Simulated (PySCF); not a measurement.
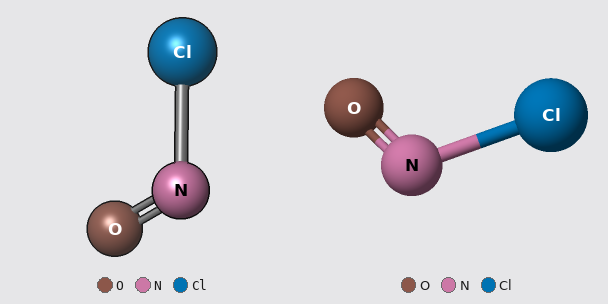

Figure made from data computed with PySCF.

The same structure drawn twice, from different directions.

What is the molecular formula?

NClO, 3 atoms: 1 nitrogen, 1 chlorine and 1 oxygen.

Count the bonded pairs by element.

1 N–O, 1 Cl–N.

Give a SMILES string for it.

O=NCl

The PBE0-D3(BJ)/def2-TZVP geometry optimisation behind this (3 atoms in its input) took 9 s on one thread of Arm Neoverse V2, with a peak memory of 0.38 GiB. The host was shared with other jobs, which can slow a run.
